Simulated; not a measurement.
# H₄O₃Si with the probe H2O: a probe moved round a molecule

A grid of calculations on H₄O₃Si (SMILES O[SiH](O)O) with the probe H2O, to see where the energy is lowest and how it rises around there.

Program: an electronic-structure code. Level of theory: RKS PBE-D4/def2-SVPD. These are calculated values, not measurements.

## 1. The system as given

SMILES `O[SiH](O)O`, 8 atoms, charge 0, spin multiplicity 1.

Atoms are counted from 1 here; the program's logs count them from 0.

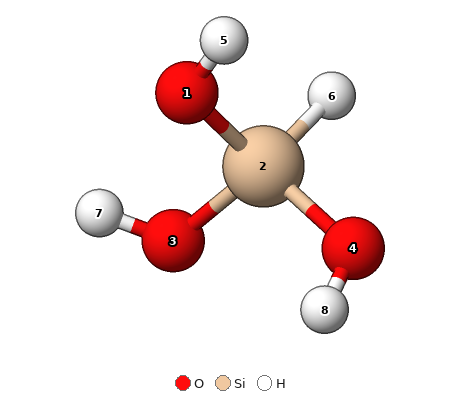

As it starts; oxygen red, silicon light orange, hydrogen white; atoms are numbered from 1 in the order of the file.

Geometry (Å):

```xyz
8

O     0.4573    1.2769   -0.5956
Si   -0.1611    0.0044    0.3193
O     1.1701   -0.9666    0.6184
O    -1.3477   -0.8932   -0.4439
H    -0.1553    1.9903   -0.8372
H    -0.8288    0.4941    1.5570
H     2.0336   -0.5301    0.5312
H    -1.0760   -1.4328   -1.2051
```

This geometry comes from a loose relaxation at PBE in a small basis, which is not shown.

## 2. The minimum at this level

File input.yaml:

```yaml
crystal:
  periodic: [false, false, false]
  atoms:
    - { symbol: O, position_ang: [0.457307, 1.276886, -0.595581] }
    - { symbol: Si, position_ang: [-0.16114, 0.004374, 0.319255] }
    - { symbol: O, position_ang: [1.170112, -0.966551, 0.618368] }
    - { symbol: O, position_ang: [-1.347729, -0.893175, -0.443898] }
    - { symbol: H, position_ang: [-0.155258, 1.990269, -0.837208] }
    - { symbol: H, position_ang: [-0.828801, 0.494102, 1.557031] }
    - { symbol: H, position_ang: [2.033576, -0.530138, 0.531192] }
    - { symbol: H, position_ang: [-1.075965, -1.432767, -1.205059] }
basis:
  gaussian: { orbitals: def2-SVPD }
hamiltonian:
  xc: pbe
  dispersion: d4
output:
  forces: true
relax:
  f_tol: 0.003
  max_steps: 120
```

On the command line:

```console
> dft run input.yaml --threads 1 --pin off --max-ram 2560MiB --backend cpu --events-out ev --progress --plain --runs-dir out
```

The program printed (excerpt; [...] marks lines left out):

```text
Warning: RAYON_NUM_THREADS=1 ignored (pool sized by the plan → 1); use --threads N
[...]
Functional definition: PBE
[...]
1039 factors; their error is unknown
[...]
mean field -14070.52083871 eV, -517.0821034809 hartree, gradient 5.3e-5 eV, S^2 0.000000; 0 other end points of the search recorded, 0 dependent functions left out
[...]
reference -14070.52088583 eV, -517.0821052127 hartree; 21, 21 occupied and 104, 104 virtual orbitals, 1039 factors
relax step   1: F+E_penalty+E_count = -14070.65141298 eV  Δ(F+E_penalty+E_count) = +0.000e0 eV  max|allowed force component| = 2.286e-2 eV/Å  Δτ_max = 0.0000 Å  (27 SCF iters, accepted)
[...]
relax step   6: F+E_penalty+E_count = -14070.65154200 eV  Δ(F+E_penalty+E_count) = -1.318e-5 eV  max|allowed force component| = 4.320e-3 eV/Å  Δτ_max = 0.0053 Å  (31 SCF iters, accepted)
[...]
relax step   7: F+E_penalty+E_count = -14070.65154389 eV  Δ(F+E_penalty+E_count) = -1.889e-6 eV  max|allowed force component| = 7.499e-4 eV/Å  Δτ_max = 0.0014 Å  (23 SCF iters, accepted)
1039 factors; their error is unknown
[...]
mean field -14070.52096298 eV, -517.0821080478 hartree, gradient 7.5e-6 eV, S^2 0.000000; 1 other end points of the search recorded, 0 dependent functions left out
[...]
reference -14070.52101014 eV, -517.0821097810 hartree; 21, 21 occupied and 104, 104 virtual orbitals, 1039 factors
Total energy: -14070.65159105 eV, -517.0869085409 hartree
Atom 0 at     0.453670     1.276836    -0.601946 Å, force     0.000156     0.000100    -0.000159 eV/Å
Atom 1 at    -0.161207     0.004171     0.313620 Å, force     0.000519    -0.000224     0.000412 eV/Å
Atom 2 at     1.169968    -0.969808     0.603899 Å, force     0.000131     0.000420    -0.000293 eV/Å
Atom 3 at    -1.348373    -0.897613    -0.442196 Å, force    -0.000750    -0.000294    -0.000342 eV/Å
Atom 4 at    -0.151384     2.001053    -0.828141 Å, force    -0.000033    -0.000054     0.000189 eV/Å
Atom 5 at    -0.824624     0.497418     1.553228 Å, force    -0.000229     0.000165    -0.000125 eV/Å
Atom 6 at     2.033234    -0.528126     0.547185 Å, force     0.000058    -0.000205     0.000095 eV/Å
Atom 7 at    -1.079183    -1.440930    -1.201549 Å, force     0.000148     0.000093     0.000224 eV/Å
Dipole moment:     0.085500     0.252237    -0.194279 e Å
```

It took 27 s on 1 thread of Arm Neoverse V1, shared host; peak memory 0.14 GiB.

Energy and force along the way:

| step | energy from step 1 (eV) | largest force component (eV/Å) |
| --- | --- | --- |
| 1 | 0.0000 | 0.0229 |
| 2 | 0.0000 | 0.0143 |
| 3 | -0.0001 | 0.0077 |
| 4 | 0.0000 | 0.0258 |
| 5 | -0.0001 | 0.0043 |
| 6 | -0.0001 | 0.0043 |
| 7 | -0.0001 | 0.0008 |

Bond lengths before and after, largest changes first:

| bond | before (Å) | after (Å) | change (Å) |
| --- | --- | --- | --- |
| O1–Si2 | 1.685 | 1.684 | -0.001 |
| Si2–H6 | 1.489 | 1.490 | +0.001 |
| Si2–O4 | 1.672 | 1.671 | -0.001 |
| O1–H5 | 0.971 | 0.970 | -0.000 |
| Si2–O3 | 1.675 | 1.675 | +0.000 |
| O4–H8 | 0.972 | 0.972 | -0.000 |
| O3–H7 | 0.971 | 0.971 | -0.000 |

## 3. The part H2O alone

File input.yaml:

```yaml
crystal:
  periodic: [false, false, false]
  atoms:
    - { symbol: O, position_ang: [0.0, 0.0, -0.00315] }
    - { symbol: H, position_ang: [0.768782, 0.0, 0.591575] }
    - { symbol: H, position_ang: [-0.768782, 0.0, 0.591575] }
basis:
  gaussian: { orbitals: def2-SVPD }
hamiltonian:
  xc: pbe
  dispersion: d4
output:
  forces: true
relax:
  f_tol: 0.003
  max_steps: 120
```

On the command line:

```console
> dft run input.yaml --threads 1 --pin off --max-ram 2560MiB --backend cpu --events-out ev --progress --plain --runs-dir out
```

The program printed (excerpt; [...] marks lines left out):

```text
Warning: RAYON_NUM_THREADS=1 ignored (pool sized by the plan → 1); use --threads N
[...]
[... 1 set-up line as earlier in the session ...]
[...]
313 factors; their error is unknown
[...]
mean field -2076.11828368 eV, -76.2959396816 hartree, gradient 1.7e-5 eV, S^2 0.000000; 0 other end points of the search recorded, 0 dependent functions left out
[...]
reference -2076.11831410 eV, -76.2959407998 hartree; 5, 5 occupied and 34, 34 virtual orbitals, 313 factors
relax step   1: F+E_penalty+E_count = -2076.12365073 eV  Δ(F+E_penalty+E_count) = +0.000e0 eV  max|allowed force component| = 1.769e-2 eV/Å  Δτ_max = 0.0000 Å  (22 SCF iters, accepted)
[...]
relax step   2: F+E_penalty+E_count = -2076.12365591 eV  Δ(F+E_penalty+E_count) = -5.175e-6 eV  max|allowed force component| = 1.007e-2 eV/Å  Δτ_max = 0.0002 Å  (16 SCF iters, accepted)
[...]
relax step   3: F+E_penalty+E_count = -2076.12365866 eV  Δ(F+E_penalty+E_count) = -2.750e-6 eV  max|allowed force component| = 8.136e-4 eV/Å  Δτ_max = 0.0003 Å  (15 SCF iters, accepted)
313 factors; their error is unknown
[...]
mean field -2076.11829027 eV, -76.2959399239 hartree, gradient 2.2e-5 eV, S^2 0.000000; 1 other end points of the search recorded, 0 dependent functions left out
[...]
reference -2076.11832069 eV, -76.2959410420 hartree; 5, 5 occupied and 34, 34 virtual orbitals, 313 factors
Total energy: -2076.12368908 eV, -76.2961383265 hartree
Atom 0 at     0.000000     0.000000    -0.003715 Å, force    -0.000000     0.000000    -0.000814 eV/Å
Atom 1 at     0.768300    -0.000000     0.591858 Å, force     0.000805     0.000000     0.000407 eV/Å
Atom 2 at    -0.768300    -0.000000     0.591858 Å, force    -0.000805    -0.000000     0.000407 eV/Å
Dipole moment:    -0.000000    -0.000000     0.382930 e Å
```

Run time: 1.1 s. Hardware: 1 thread of Arm Neoverse V1, shared host; peak memory 0.081 GiB.

Step by step:

| step | energy from step 1 (eV) | largest force component (eV/Å) |
| --- | --- | --- |
| 1 | 0.0000 | 0.0177 |
| 2 | 0.0000 | 0.0101 |
| 3 | 0.0000 | 0.0008 |

Bonds that changed most:

| bond | before (Å) | after (Å) | change (Å) |
| --- | --- | --- | --- |
| O1–H3 | 0.972 | 0.972 | +0.000 |
| O1–H2 | 0.972 | 0.972 | +0.000 |

## 4. The grid

The probe is moved over a plane parallel to the molecule's main plane, 5.00 Å above it (x and y are the axes of that plane, centred on the molecule).

The axes are (1) x of the probe's O atom: 9 values from −2.76 Å; (2) y of the probe's O atom: 11 values from −3.45 Å.

Nothing else is relaxed (molecule and probe rigid, the probe upright with O nearest the plane). Energies count from molecule and probe far apart, each relaxed in its own basis (no counterpoise correction). Points are written as (first, second).

The probe H2O moves over a plane: parallel to the molecule's main plane, 5.00 Å above it. The molecule is turned into the frame of its main axes, as the inputs below show.

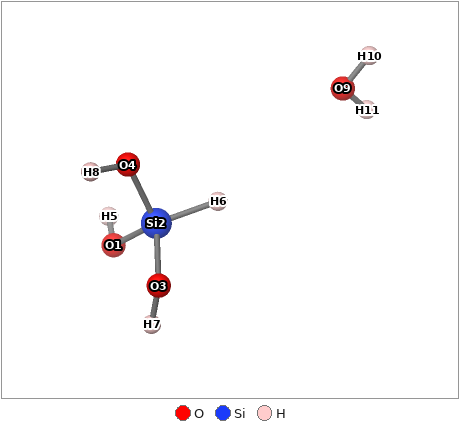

The geometry at (−2.07 Å, 0.69 Å).

Below, 3 of the grid's runs; all are launched alike.

## 5. The run at (−2.07 Å, 0.69 Å)

File input.yaml:

```yaml
crystal:
  periodic: [false, false, false]
  atoms:
    - { symbol: O, position_ang: [1.211373, 1.022322, -0.140002] }
    - { symbol: Si, position_ang: [-0.034213, 0.036326, 0.418871] }
    - { symbol: O, position_ang: [0.377996, -1.491623, -0.129198] }
    - { symbol: O, position_ang: [-1.555156, 0.432974, -0.14967] }
    - { symbol: H, position_ang: [1.199838, 1.955399, 0.126418] }
    - { symbol: H, position_ang: [-0.17416, 0.124319, 1.899652] }
    - { symbol: H, position_ang: [1.320659, -1.628981, -0.319058] }
    - { symbol: H, position_ang: [-1.728925, 0.288501, -1.094766] }
    - { symbol: O, position_ang: [-2.07, 0.69, 5.0] }
    - { symbol: H, position_ang: [-2.8383, 0.69, 5.595573] }
    - { symbol: H, position_ang: [-1.3017, 0.69, 5.595573] }
basis:
  gaussian: { orbitals: def2-SVPD }
hamiltonian:
  xc: pbe
  dispersion: d4
output:
  forces: true
```

On the command line:

```console
> dft run input.yaml --threads 1 --pin off --max-ram 2560MiB --backend cpu --events-out ev --progress --plain --runs-dir out
```

The program printed (excerpt; [...] marks lines left out):

```text
Warning: RAYON_NUM_THREADS=1 ignored (pool sized by the plan → 1); use --threads N
[...]
[... 1 set-up line as earlier in the session ...]
[...]
1352 factors; their error is unknown
[...]
mean field -16146.63909376 eV, -593.3780421106 hartree, gradient 2.2e-5 eV, S^2 0.000000; 0 other end points of the search recorded, 0 dependent functions left out
[...]
reference -16146.63915665 eV, -593.3780444219 hartree; 26, 26 occupied and 138, 138 virtual orbitals, 1352 factors
Total energy: -16146.78119897 eV, -593.3832643807 hartree
Atom 0 at     1.211373     1.022322    -0.140002 Å, force     0.036879     0.015626    -0.031839 eV/Å
Atom 1 at    -0.034213     0.036326     0.418871 Å, force    -0.064935     0.019247     0.113292 eV/Å
Atom 2 at     0.377996    -1.491623    -0.129198 Å, force     0.023422    -0.029502    -0.029651 eV/Å
Atom 3 at    -1.555156     0.432974    -0.149670 Å, force     0.001839     0.000899    -0.036312 eV/Å
Atom 4 at     1.199838     1.955399     0.126418 Å, force    -0.010325    -0.007636     0.004313 eV/Å
Atom 5 at    -0.174160     0.124319     1.899652 Å, force     0.002241    -0.000036    -0.010340 eV/Å
Atom 6 at     1.320659    -1.628981    -0.319058 Å, force    -0.006982     0.004049     0.000128 eV/Å
Atom 7 at    -1.728925     0.288501    -1.094766 Å, force     0.003118    -0.001527     0.003412 eV/Å
Atom 8 at    -2.070000     0.690000     5.000000 Å, force     0.016554     0.006057     0.001677 eV/Å
Atom 9 at    -2.838300     0.690000     5.595573 Å, force    -0.002554    -0.001550    -0.012388 eV/Å
Atom 10 at    -1.301700     0.690000     5.595573 Å, force     0.000743    -0.005627    -0.002293 eV/Å
Dipole moment:     0.199851     0.222887     0.292505 e Å
```

It took 5.2 s on 1 thread of Arm Neoverse V1, shared host; peak memory 0.18 GiB.

That is −48 cm⁻¹ from the zero.

## 6. Grid point (0.69 Å, 0.69 Å)

Changes to input.yaml since step 5:

```diff
@@ -11,5 +11,5 @@
     - { symbol: H, position_ang: [-1.728925, 0.288501, -1.094766] }
-    - { symbol: O, position_ang: [-2.07, 0.69, 5.0] }
-    - { symbol: H, position_ang: [-2.8383, 0.69, 5.595573] }
-    - { symbol: H, position_ang: [-1.3017, 0.69, 5.595573] }
+    - { symbol: O, position_ang: [0.69, 0.69, 5.0] }
+    - { symbol: H, position_ang: [-0.0783, 0.69, 5.595573] }
+    - { symbol: H, position_ang: [1.4583, 0.69, 5.595573] }
 basis:
```

On the command line:

```console
> dft run input.yaml --threads 1 --pin off --max-ram 2560MiB --backend cpu --events-out ev --progress --plain --runs-dir out
```

The program printed (excerpt; [...] marks lines left out):

```text
Warning: RAYON_NUM_THREADS=1 ignored (pool sized by the plan → 1); use --threads N
[...]
[... 1 set-up line as earlier in the session ...]
[...]
1352 factors; their error is unknown
[...]
mean field -16146.66344869 eV, -593.3789371379 hartree, gradient 2.1e-5 eV, S^2 0.000000; 0 other end points of the search recorded, 0 dependent functions left out
[...]
reference -16146.66351002 eV, -593.3789393915 hartree; 26, 26 occupied and 138, 138 virtual orbitals, 1352 factors
Total energy: -16146.80825442 eV, -593.3842586501 hartree
Atom 0 at     1.211373     1.022322    -0.140002 Å, force     0.017169     0.013346    -0.058274 eV/Å
Atom 1 at    -0.034213     0.036326     0.418871 Å, force     0.020142     0.025995     0.195568 eV/Å
Atom 2 at     0.377996    -1.491623    -0.129198 Å, force     0.010420    -0.038037    -0.049197 eV/Å
Atom 3 at    -1.555156     0.432974    -0.149670 Å, force    -0.048367     0.001747    -0.061328 eV/Å
Atom 4 at     1.199838     1.955399     0.126418 Å, force    -0.002968    -0.013665     0.020022 eV/Å
Atom 5 at    -0.174160     0.124319     1.899652 Å, force     0.009828    -0.000162    -0.023367 eV/Å
Atom 6 at     1.320659    -1.628981    -0.319058 Å, force    -0.006716     0.007546     0.005778 eV/Å
Atom 7 at    -1.728925     0.288501    -1.094766 Å, force     0.001725     0.003306     0.002171 eV/Å
Atom 8 at     0.690000     0.690000     5.000000 Å, force     0.010843     0.008419    -0.011271 eV/Å
Atom 9 at    -0.078300     0.690000     5.595573 Å, force    -0.013111    -0.005412    -0.014798 eV/Å
Atom 10 at     1.458300     0.690000     5.595573 Å, force     0.001034    -0.003083    -0.005303 eV/Å
Dipole moment:     0.223895     0.224964     0.314185 e Å
```

It took 5.6 s on 1 thread of Arm Neoverse V1, shared host; peak memory 0.18 GiB.

That is −266 cm⁻¹ from the zero.

## 7. Grid point (2.76 Å, −0.69 Å)

Changes to input.yaml since step 6:

```diff
@@ -11,5 +11,5 @@
     - { symbol: H, position_ang: [-1.728925, 0.288501, -1.094766] }
-    - { symbol: O, position_ang: [0.69, 0.69, 5.0] }
-    - { symbol: H, position_ang: [-0.0783, 0.69, 5.595573] }
-    - { symbol: H, position_ang: [1.4583, 0.69, 5.595573] }
+    - { symbol: O, position_ang: [2.76, -0.69, 5.0] }
+    - { symbol: H, position_ang: [1.9917, -0.69, 5.595573] }
+    - { symbol: H, position_ang: [3.5283, -0.69, 5.595573] }
 basis:
```

On the command line:

```console
> dft run input.yaml --threads 1 --pin off --max-ram 2560MiB --backend cpu --events-out ev --progress --plain --runs-dir out
```

The program printed (excerpt; [...] marks lines left out):

```text
Warning: RAYON_NUM_THREADS=1 ignored (pool sized by the plan → 1); use --threads N
[...]
[... 1 set-up line as earlier in the session ...]
[...]
1352 factors; their error is unknown
[...]
mean field -16146.65071237 eV, -593.3784690865 hartree, gradient 1.9e-5 eV, S^2 0.000000; 0 other end points of the search recorded, 0 dependent functions left out
[...]
reference -16146.65077600 eV, -593.3784714249 hartree; 26, 26 occupied and 138, 138 virtual orbitals, 1352 factors
Total energy: -16146.79070288 eV, -593.3836136431 hartree
Atom 0 at     1.211373     1.022322    -0.140002 Å, force    -0.018238     0.007254    -0.021352 eV/Å
Atom 1 at    -0.034213     0.036326     0.418871 Å, force     0.068516    -0.014221     0.050613 eV/Å
Atom 2 at     0.377996    -1.491623    -0.129198 Å, force    -0.018407     0.002292    -0.021380 eV/Å
Atom 3 at    -1.555156     0.432974    -0.149670 Å, force    -0.033903     0.005353    -0.018448 eV/Å
Atom 4 at     1.199838     1.955399     0.126418 Å, force     0.005788    -0.007886     0.009533 eV/Å
Atom 5 at    -0.174160     0.124319     1.899652 Å, force    -0.006258     0.001121    -0.005834 eV/Å
Atom 6 at     1.320659    -1.628981    -0.319058 Å, force     0.003809     0.002649     0.017175 eV/Å
Atom 7 at    -1.728925     0.288501    -1.094766 Å, force     0.004539     0.000185     0.003207 eV/Å
Atom 8 at     2.760000    -0.690000     5.000000 Å, force     0.000891     0.010291    -0.004818 eV/Å
Atom 9 at     1.991700    -0.690000     5.595573 Å, force    -0.008279    -0.004807    -0.006179 eV/Å
Atom 10 at     3.528300    -0.690000     5.595573 Å, force     0.001543    -0.002229    -0.002516 eV/Å
Dipole moment:     0.231461     0.217310     0.285533 e Å
```

It took 5.4 s on 1 thread of Arm Neoverse V1, shared host; peak memory 0.18 GiB.

On the map this point reads −124 cm⁻¹.

## 8. Energy over the grid

99 points were computed. Energies in cm⁻¹, from molecule and probe far apart, each relaxed in its own basis (no counterpoise correction):

| y of the probe's O atom (Å) ↓, x of the probe's O atom (Å) → | −2.76 | −2.07 | −1.38 | −0.69 | 0.00 | 0.69 | 1.38 | 2.07 | 2.76 |
| --- | --- | --- | --- | --- | --- | --- | --- | --- | --- |
| 3.45 | 14 | −19 | −63 | −110 | −149 | −170 | −171 | −154 | −125 |
| 2.76 | 19 | −21 | −76 | −133 | −178 | −199 | −195 | −171 | −137 |
| 2.07 | 22 | −27 | −94 | −163 | −212 | −228 | −215 | −184 | −144 |
| 1.38 | 22 | −37 | −117 | −193 | −242 | −254 | −232 | −191 | −147 |
| 0.69 | 20 | −48 | −134 | −207 | −253 | −266 | −241 | −194 | −146 |
| 0.00 | 22 | −46 | −129 | −196 | −237 | −251 | −228 | −184 | −139 |
| −0.69 | 30 | −26 | −97 | −156 | −193 | −205 | −189 | −158 | −124 |
| −1.38 | 42 | 3 | −49 | −97 | −128 | −140 | −136 | −122 | −104 |
| −2.07 | 52 | 29 | −2 | −35 | −60 | −76 | −85 | −87 | −81 |
| −2.76 | 61 | 49 | 31 | 11 | −9 | −27 | −44 | −55 | −58 |
| −3.45 | 64 | 60 | 51 | 39 | 23 | 4 | −14 | −29 | −38 |

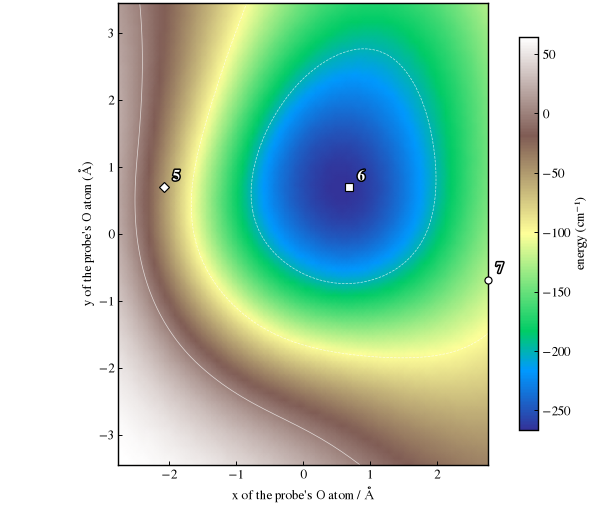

The map; numbers mark the steps of this session that print a point's run. The picture shows a smooth colour map. Between grid points the surface is interpolated.

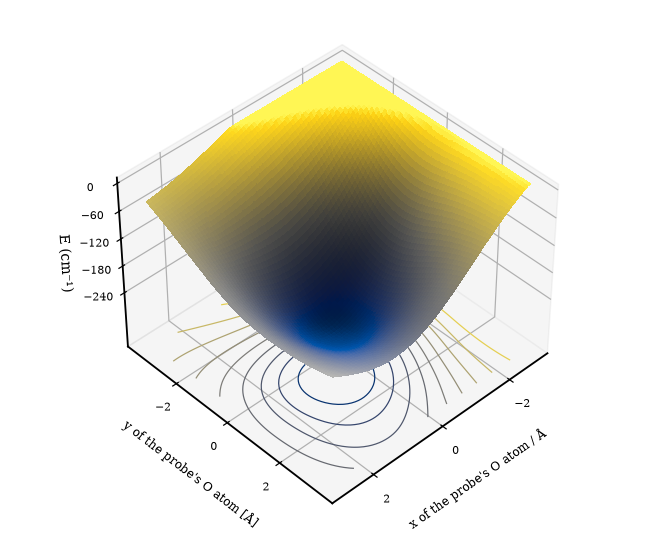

The same map in relief. In the figure: a relief with its contours projected below, the highest walls cut off.

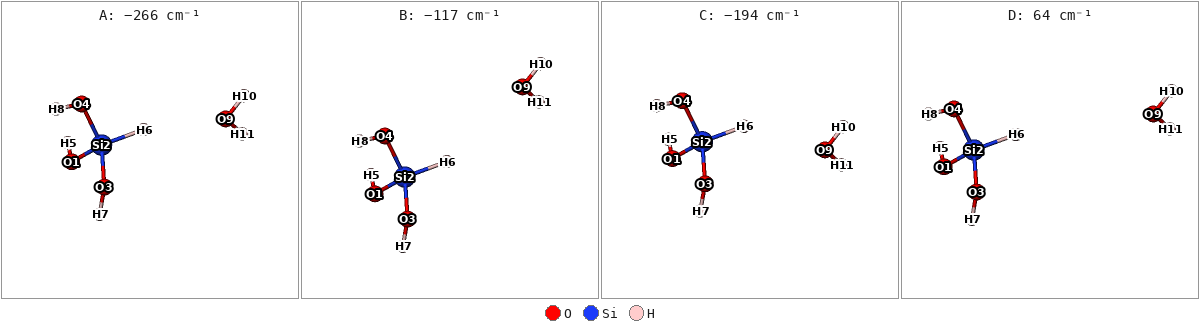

Structures on the grid, at one scale: A at (0.69 Å, 0.69 Å); B at (−1.38 Å, 1.38 Å); C at (2.07 Å, 0.69 Å); D at (−2.76 Å, −3.45 Å).

On the same grid, charge on the probe (e):

```csv
"y of the probe's O atom (Å) ↓, x of the probe's O atom (Å) →",−2.76,−2.07,−1.38,−0.69,0.00,0.69,1.38,2.07,2.76
3.45,0.000,−0.001,−0.001,−0.001,0.000,0.000,0.000,0.000,0.000
2.76,0.000,−0.001,−0.001,0.000,0.000,0.000,0.000,0.000,0.000
2.07,−0.001,−0.001,0.000,0.001,0.001,0.001,0.000,0.000,0.000
1.38,−0.001,−0.001,0.000,0.003,0.004,0.002,0.000,−0.001,−0.001
0.69,−0.001,−0.001,0.001,0.006,0.008,0.004,0.000,−0.001,−0.001
0.00,−0.001,−0.002,0.001,0.007,0.008,0.004,−0.001,−0.002,−0.001
−0.69,−0.001,−0.001,0.001,0.005,0.006,0.002,−0.001,−0.002,−0.001
−1.38,−0.001,−0.001,0.000,0.002,0.002,0.001,−0.001,−0.001,−0.001
−2.07,−0.001,−0.001,0.000,0.000,0.000,0.000,−0.001,−0.001,−0.001
−2.76,−0.001,−0.001,0.000,0.000,0.000,0.000,0.000,−0.001,0.000
−3.45,0.000,0.000,0.000,0.000,0.000,0.000,0.000,0.000,0.000
```

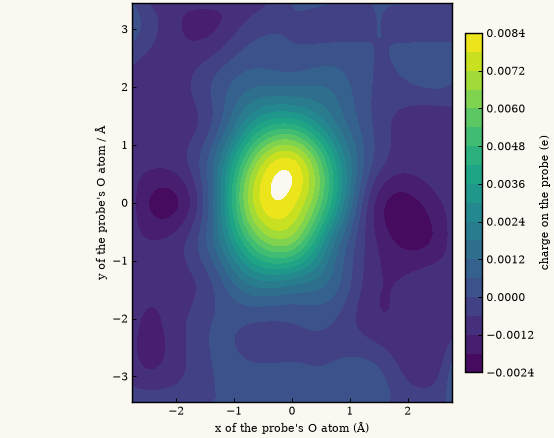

The charge on the probe over the grid. The picture shows filled contours. Between grid points the surface is interpolated.

## 9. Outcome

```
               quantity                                                                                value
           lowest point                                                          (0.69 Å, 0.69 Å), −266 cm⁻¹
 highest computed point                                        (−2.76 Å, −3.45 Å), 330 cm⁻¹ above the lowest
charge on the probe (e)  −0.002 at (−2.07 Å, 0.00 Å) to 0.008 at (0.00 Å, 0.00 Å); 0.004 at the lowest point
time for the whole task                                                      13 min on 1 thread, shared host
```

**Reading.** The lowest computed point is at (0.69 Å, 0.69 Å), −266 cm⁻¹ from molecule and probe far apart, each relaxed in its own basis (no counterpoise correction). The grid is coarse, so the true minimum lies between grid points and may sit elsewhere than the lowest one. It is the only kind of minimum in the scanned range. The highest computed point, (−2.76 Å, −3.45 Å), lies 330 cm⁻¹ above the lowest. Near the minimum the curvatures are about 0.0073 and 0.011 eV/Å² along the soft and the stiff direction. Without a counterpoise correction the wells come out somewhat too deep.
